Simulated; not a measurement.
# Vanadium, simple cubic: HSE06 at the PBE geometry

Aim: see what exact exchange does to the levels, and what it costs. Spin polarisation is left out. The cell comes from an earlier PBE relaxation. Exact exchange is dear, so the k-mesh is coarse, and PBE is run on the same mesh for comparison.

Computed with an electronic-structure code (DFT, plane waves (420 eV) with PBE-made PAW files, scalar-relativistic; functionals as named at each step, unless a step says otherwise).

### Step 1. The system as given

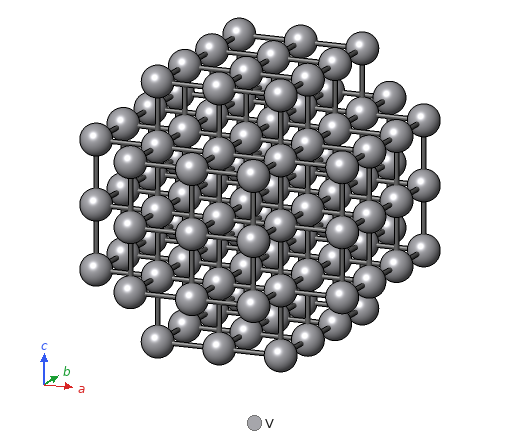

The structure, seen slightly off an axis (vanadium grey). 2×3×2 cells are drawn. Any atoms on the faces are drawn again on the opposite ones, and bonded neighbours outside are added.

Coordinates:

```cif
data_structure
_symmetry_space_group_name_H-M 'P 1'
_symmetry_Int_Tables_number 1
_cell_length_a 2.4469
_cell_length_b 2.4469
_cell_length_c 2.4469
_cell_angle_alpha 90.000
_cell_angle_beta 90.000
_cell_angle_gamma 90.000
_cell_volume 14.65
loop_
_atom_site_label
_atom_site_type_symbol
_atom_site_fract_x
_atom_site_fract_y
_atom_site_fract_z
_atom_site_occupancy
V1 V 0.00000 0.00000 0.00000 1
```

### Step 2. PBE on the coarse mesh

The run with PBE.

input.yaml

```yaml
crystal:
  lattice:
    - [2.446937244, 0.0, 0.0]
    - [0.0, 2.446937244, 0.0]
    - [0.0, 0.0, 2.446937244]
  atoms:
    - { symbol: V, position: [0.0, 0.0, 0.0] }
hamiltonian:
  xc: pbe
  pseudopotentials:
    kind: paw
    paw:
      V: "pseudopotentials/V.paw"
basis:
  ecutwfc: 420
  fft_grid_basis: typed
kpoints:
  mp_grid: { grid: [7, 7, 7], shift: [0, 0, 0] }
magnetization:
  spin_polarized: false
scf:
  occupations: { method: fermi_dirac, width: 0.1 }
```

Launch:

```
dft run input.yaml --threads 4 --pin off --max-ram 8192MiB --backend cpu --events-out ev --progress --plain --runs-dir out
```

The program printed (excerpt; [...] marks lines left out):

```text
Warning: RAYON_NUM_THREADS=4 ignored (pool sized by the plan → 4); use --threads N
[...]
Pseudopotentials: kind: paw
Pseudopotential: V, paw, valence charge 13, recommended cutoff 420 eV (normal), <dir>
Functional definition: PBE
[...]
Crystal: 1 atoms, lattice volume = 14.651 Å³
Basis set: ecut = 420 eV, 257 PW (Γ)
Bands: 11, of which v1, the nominal top of the filled ones, is band 7 counted from 1 (6 counted from 0)
Symmetry: 48 space group operations
Space group: Pm-3m (ITA 221), of the structure as read, at distance tolerance 2.4e-5 Å
k-points: 20 of 343
[...]
SCF iter   1: F=—  HF=-2911.648214 eV  |F-HF|=—  |Δ(HF+E_count)|=         —  Δρ=7.61e-3  dr2=6.78e-3  ethr=1.77e-3  ⟨swp⟩=4.2  Hψ=1104  notcnv=0
[...]
SCF iter   6: F=-2911.646661 eV  HF=-2911.646661 eV  |F-HF|=5.49e-10  |Δ(HF+E_count)|=   1.82e-9  Δρ=2.83e-6  dr2=7.93e-10  ethr=1.32e-10  ⟨swp⟩=1.0  Hψ=633  notcnv=0
[...]
SCF converged after 6 iterations
Free energy (F): -2911.646661 eV
[...]
E sigma→0 (E₀):  -2911.630762 eV
Entropy (-TS):   -0.031799 eV (-31.799 meV/atom)
Fermi energy:    15.108708 eV
[...]
```

Wall time 0.22 s (4 threads of Arm Neoverse V1, shared host); peak memory 0.24 GiB.

### Step 3. HSE06, coarse mesh

The run with HSE06.

Edit input.yaml of step 2 so:

```diff
@@ -8,3 +8,3 @@
 hamiltonian:
-  xc: pbe
+  xc: hse06
   pseudopotentials:
```

Launch:

```
dft run input.yaml --threads 4 --pin off --max-ram 8192MiB --backend cpu --events-out ev --progress --plain --runs-dir out
```

The program printed (excerpt; [...] marks lines left out):

```text
Warning: RAYON_NUM_THREADS=4 ignored (pool sized by the plan → 4); use --threads N
[...]
[... 2 set-up lines as earlier in the session ...]
Functional definition: HSE06
[...]
Crystal: 1 atoms, lattice volume = 14.651 Å³
Basis set: ecut = 420 eV, 257 PW (Γ)
Bands: 11, of which v1, the nominal top of the filled ones, is band 7 counted from 1 (6 counted from 0)
[... 2 set-up lines as earlier in the session ...]
k-points: 20 of 343
[...]
SCF iter   1: F=—  HF=-2911.649598 eV  |F-HF|=—  |Δ(HF+E_count)|=         —  Δρ=7.09e-3  dr2=5.77e-3  ethr=1.77e-3  ⟨swp⟩=5.7  Hψ=851  notcnv=0
[...]
Frozen-core exchange: fock
[...]
SCF 2 stopped early in 6 iterations: F = -2910.125892 eV  dr2 = 7.07e-6
hybrid outer 1: dexx = +2.981e-2 eV, tail = 7.65e-5 eV
[...]
Frozen-core exchange: fock
[...]
hybrid outer 2: dexx = +2.298e-6 eV, tail = 1.76e-7 eV, Δε = 4.47e-3 eV (about 2.27e-4 eV left of the loop's levels)
hybrid SCF converged: 2 outer / 9 inner (+7 warm-up), last move |dexx| = 2.30e-6 eV, tail = 1.76e-7 eV
Stability not checked: this state was not tested for a lower state beside it, because the functional holds exact exchange (a hybrid, or Hartree-Fock), whose exchange loop this test does not read (fock_operator; see scf.lower_state_search)
Free energy (F): -2910.125487 eV
Frozen-core exchange: fock
[...]
E sigma→0 (E₀):  -2910.116558 eV
Entropy (-TS):   -0.017858 eV (-17.858 meV/atom)
Fermi energy:    15.116168 eV
[...]
--- Band table (eV; the first three rows and the last of 20) ---
  k-point 0: bands = ["-53.8452", "-25.3710", "-25.3710", "-25.3710", "7.5989", "11.9640", "11.9640", "19.9036", "19.9036"]
[...]
  guard bands above this table: 2 of the run's 11 bands. The solve was not asked for them (output.publish_guard_bands: true or output.eigenvalues: true publishes all)
```

Run time: 3.2 s. Hardware: 4 threads of Arm Neoverse V1, shared host; peak memory 0.79 GiB.

### Step 4. The functionals compared

| functional | gap on the mesh | Fermi energy (eV) | SCF cycles | exchange loops | CPU time |
| --- | --- | --- | --- | --- | --- |
| PBE | none (levels filled in part) | 15.109 | 6 | - | 0.46 s |
| HSE06 | none (levels filled in part) | 15.116 | 16 | 2 | 9.8 s |

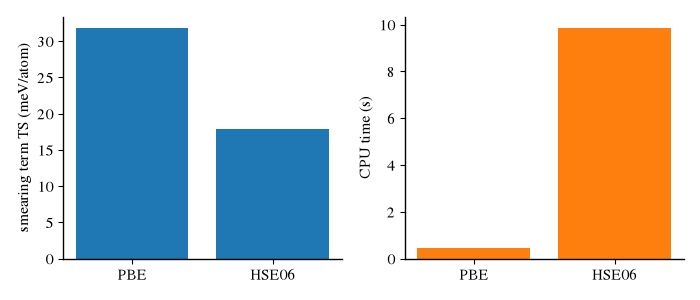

Smearing term and CPU time by functional.

### Step 5. Results

```
                         quantity                         value
                         PBE: gap  none (levels filled in part)
                       HSE06: gap  none (levels filled in part)
HSE06: SCF cycles, exchange loops                         16, 2
 HSE06: CPU time over that of PBE                            21
```

What this shows: Neither PBE nor HSE06 shows a clean gap on this mesh. HSE06 cost 21 times the CPU time of PBE. HSE06 needed 2 outer loops of the exchange operator. The total energies in the logs cannot be compared from one functional to another.
